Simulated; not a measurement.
## Single-point calculation of GaAs

GaAs (P4₂/mmc, 4 atoms in the cell), computed with DFT, PBE, plane waves, PAW.

The structure was made by a generator, so it may or may not be a known phase. The run did not end well. Figures and captions count atoms from 1; the log counts them from 0 in places.

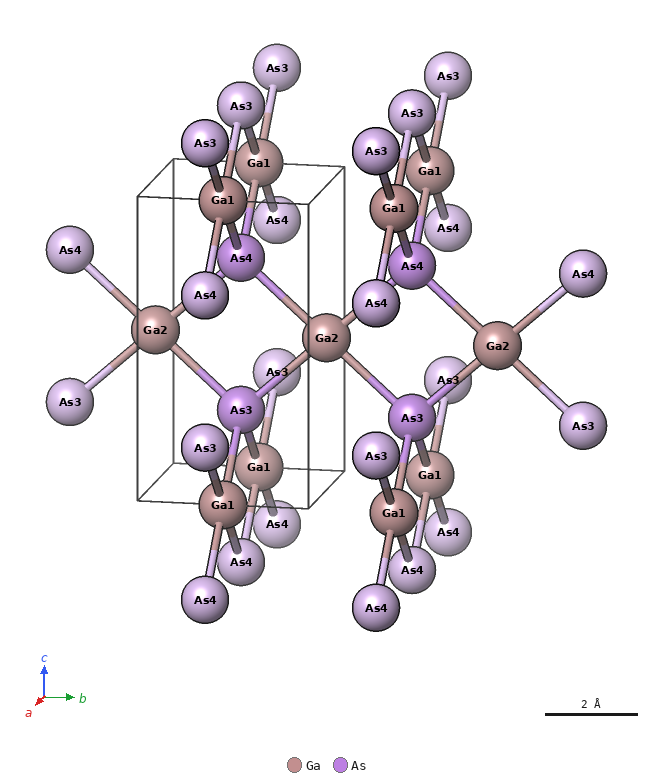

*The structure (ball-and-stick view of the cell of the calculation, repeated 1 × 2 × 1, seen slightly off an axis; neighbours outside the cell are drawn fainter; atoms are numbered from 1 in the order of the input).*

Near neighbours in the crystal (not all of them lie inside the picture): Ga has 4 As at 2.56 Å; As has 4 Ga at 2.56 Å.

## Input file
```yaml
crystal:
  lattice:
    - [3.8169998741, 0.0, 0.0]
    - [0.0, 3.8169998741, 0.0]
    - [0.0, 0.0, 6.8150947862]
  atoms:
    - { symbol: Ga, position: [0.0, 0.5, 0.0] }
    - { symbol: Ga, position: [0.5, 0.0, 0.5] }
    - { symbol: As, position: [0.5, 0.5, 0.25] }
    - { symbol: As, position: [0.5, 0.5, 0.75] }
  symmetry: { detect: false }
basis:
  ecutwfc: 420
kpoints:
  mp_grid: { grid: [12, 12, 8] }
hamiltonian:
  xc: pbe
scf:
  occupations: { method: gaussian, width: 0.1 }
  initial_density: { chi_scale: 0.1 }
output:
  forces: true
  eigenvalues: true
  stress: true
```

Run as:
```bash
dft run input.yaml --threads 1 --pin off --max-ram 2048MiB --backend cpu --events-out ev --progress --plain --runs-dir out
```

## Output
```
Engine: dft, x86_64-unknown-linux-gnu
Pseudopotentials: kind: paw
Pseudopotential: Ga, paw, valence charge 13, recommended cutoff 420 eV (normal), Ga.paw
Pseudopotential: As, paw, valence charge 15, recommended cutoff 420 eV (normal), As.paw
Functional definition: PBE
  parameter kappa = 0.804
  parameter beta = 0.06672455060314922
  exchange = pbe_x(kappa = kappa, mu = beta*pi^2/3)
  correlation = pbe_c(beta = beta)
Crystal: 4 atoms, lattice volume = 99.292 Å³
Basis set: ecut = 420 eV, 1951 PW (Γ), exchange–correlation on 54×54×96 points (8 copies of the dense FFT grid, shifted against one another)
Bands: 34, of which v1, the nominal top of the filled ones, is band 28 counted from 1 (27 counted from 0)
Symmetry: 1 space group operations
k-points: 580 of 1152 (time reversal used)
Non-local potential: Ga, projectors of the file, l = 0: 2, l = 1: 2, l = 2: 3, l = 3: 1
Non-local potential: As, projectors of the file, l = 0: 2, l = 1: 2, l = 2: 3, l = 3: 1
PAW form: soft (Blöchl's): semilocal exchange-correlation on the pseudo side does not see the compensation charge
PAW one-centre angular grid: Ga, 590 points (default); XC on 64 Gauss nodes
PAW one-centre angular grid: As, 590 points (default); XC on 64 Gauss nodes
Initial density: superposition of atomic densities (chi_scale 0.1, normalization cell, long waves kept (reshape's long-wave potential 0.00 eV rms))
Initial wavefunctions: pseudopotential atomic-orbital guess
Functional: x = pbe(κ = 0.804, μ = 0.2195149727645171), c = pbe(β = 0.06672455060314922)
SCF iter   1: F=—  HF=-17277.732397 eV  |F-HF|=—  |Δ(HF+E_count)|=         —  Δρ=3.14e-2  dr2=6.50e-1  ethr=3.10e-3  ⟨swp⟩=5.6  Hψ=74650  notcnv=0
preconditioner: auto → LDOS  [metal: Δε(μ)=0.010 eV  Ē_g=14.227 eV  σ=0.100 eV  W_gap=0.06  n_scr=28 (ndim 8)  ℏωp=22.4 eV  f_vac=0.010  D(μ)=1.91/eV (n_scr^D=8)  β→1.0]
SCF iter   2: F=—  HF=-17277.563991 eV  |F-HF|=—  |Δ(HF+E_count)|=   1.68e-1  Δρ=8.93e-3  dr2=6.47e-2  ethr=1.16e-3  ⟨swp⟩=2.5  Hψ=37906  notcnv=0  defer=698
SCF iter   3: F=—  HF=-17277.561440 eV  |F-HF|=—  |Δ(HF+E_count)|=   2.55e-3  Δρ=5.70e-3  dr2=2.30e-2  ethr=1.15e-4  ⟨swp⟩=2.0  Hψ=38056  notcnv=0  defer=698
SCF iter   4: F=—  HF=-17277.538695 eV  |F-HF|=—  |Δ(HF+E_count)|=   2.27e-2  Δρ=1.85e-3  dr2=3.10e-3  ethr=4.11e-5  ⟨swp⟩=2.0  Hψ=29412  notcnv=0  defer=698
SCF iter   5: F=—  HF=-17277.536115 eV  |F-HF|=—  |Δ(HF+E_count)|=   2.58e-3  Δρ=7.56e-4  dr2=3.94e-4  ethr=5.54e-6  ⟨swp⟩=2.0  Hψ=35298  notcnv=0  defer=698
SCF iter   6: F=—  HF=-17277.535756 eV  |F-HF|=—  |Δ(HF+E_count)|=   3.58e-4  Δρ=1.14e-4  dr2=1.44e-5  ethr=7.04e-7  ⟨swp⟩=2.1  Hψ=30298  notcnv=0  defer=698
SCF iter   7: F=—  HF=-17277.535742 eV  |F-HF|=—  |Δ(HF+E_count)|=   1.40e-5  Δρ=1.42e-5  dr2=2.73e-7  ethr=2.57e-8  ⟨swp⟩=2.0  Hψ=30238  notcnv=0  defer=698
```

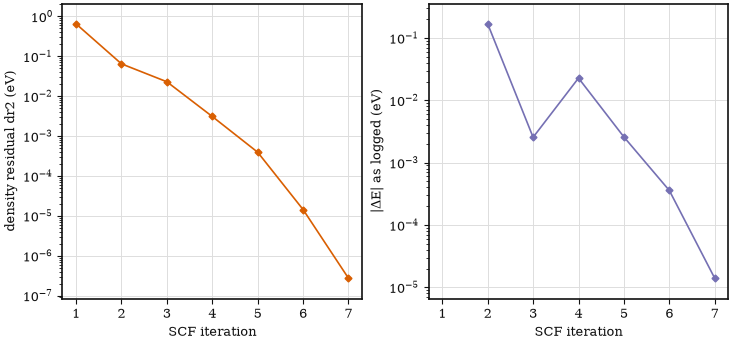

*Convergence of the self-consistent field: density residual dr2 and size of the energy change against the SCF iteration.*

The run ended after 7 iterations.

## What the run reported

- outcome: stopped at the time limit
- space group (tolerance 0.01 Å): P4₂/mmc (131)
- hardware: 1 thread of Intel Xeon (Sapphire Rapids), 176 GiB of memory available, shared host
- wall time: 2 min
- peak memory: 1.4 GiB

## What went wrong

Settings chosen away from the usual ones: crystal.symmetry set to {"detect": false}; scf.initial_density.chi_scale set to 0.1. The run was cut off by its time limit, so the output is incomplete.
